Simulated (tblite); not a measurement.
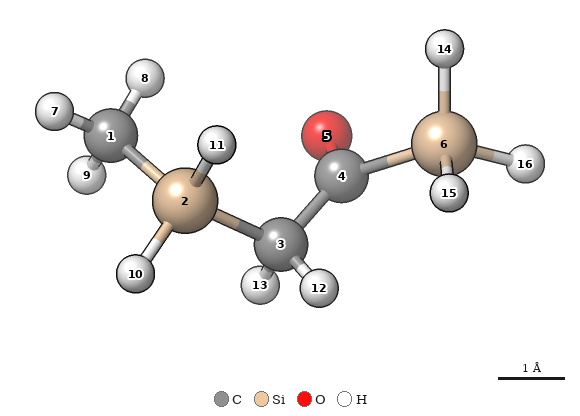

This is the input geometry for a relaxation of C3H10OSi2. A ball-and-stick model, seen at a tilt.

Computed with tblite 0.8.0, GFN2-xTB geometry optimisation, gas phase.

```xyz
16

C     2.4747   -0.3496    0.6293
Si    1.2634    0.4815   -0.5191
C    -0.3001   -0.4878   -0.7125
C    -1.1017   -0.6405    0.5468
O    -0.8355   -1.4848    1.4206
Si   -2.5619    0.5073    0.8965
H     3.3909    0.2361    0.7119
H     2.0541   -0.4502    1.6399
H     2.7365   -1.3486    0.2712
H     1.8918    0.6598   -1.8380
H     0.9267    1.8280    0.0007
H    -0.9398   -0.0184   -1.4808
H    -0.0916   -1.4890   -1.0809
H    -2.3732    1.2740    2.1597
H    -2.6891    1.5166   -0.1951
H    -3.8529   -0.2255    0.9745
```

> What does the optimiser find from here?

Over 77 geometry steps the energy falls by 4.55 kcal/mol. The atom that moves furthest after the best rigid fit is H7 (0.38 Å). By element the largest moves are H 0.38 Å, Si 0.17 Å, C 0.15 Å, O 0.06 Å. Among the contacts that change: Si2–C3 1.850 → 1.922 Å, C4–Si6 1.890 → 1.923 Å, Si6–H14 1.490 → 1.460 Å, C1–Si2 1.865 → 1.893 Å. Bond angles that change, for instance: Si2–C3–C4 114.7° → 108.1°, C4–Si6–H16 112.4° → 107.1°, H14–Si6–H15 106.4° → 111.4°. Cost: 0.38 s on 1 thread of Arm Neoverse V2, on a shared host.

Step by step:

```
step  E − E(0), kcal/mol
   0                0.00
   1               -2.27
   2               -3.27
   3               -3.48
   4               -3.68
   5               -3.74
   6               -3.86
   7               -3.91
   8               -3.96
   9               -4.00
  10               -4.03
  14               -4.09
  17               -4.16
  21               -4.21
  24               -4.27
  28               -4.33
  31               -4.35
  35               -4.37
  38               -4.38
  42               -4.40
  45               -4.41
  49               -4.44
  52               -4.45
  56               -4.47
  59               -4.49
  63               -4.52
  66               -4.54
  70               -4.54
  73               -4.55
  77               -4.55
```

Final geometry:

```xyz
16

C     2.3801   -0.3114    0.6600
Si    1.1850    0.5147   -0.5531
C    -0.3554   -0.6150   -0.7606
C    -1.0651   -0.6709    0.5420
O    -0.7842   -1.4881    1.3990
Si   -2.4409    0.6197    0.9173
H     3.1623    0.3693    0.9823
H     1.8469   -0.6535    1.5435
H     2.8621   -1.1784    0.2157
H     1.7817    0.6714   -1.8855
H     0.7405    1.8240   -0.0580
H    -1.0013   -0.2108   -1.5363
H    -0.0103   -1.6080   -1.0500
H    -2.1886    1.1811    2.2407
H    -2.4023    1.6551   -0.1181
H    -3.7181   -0.0905    0.8857
```

After the run, drawn alike:

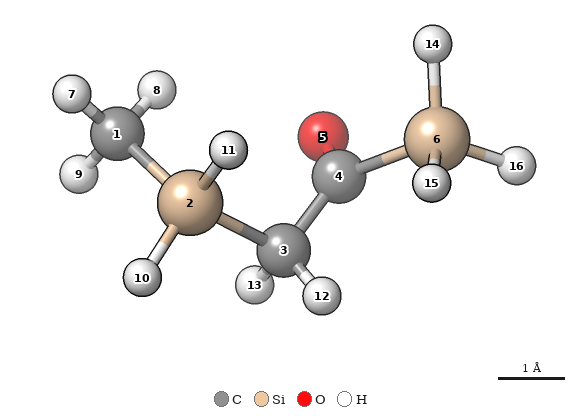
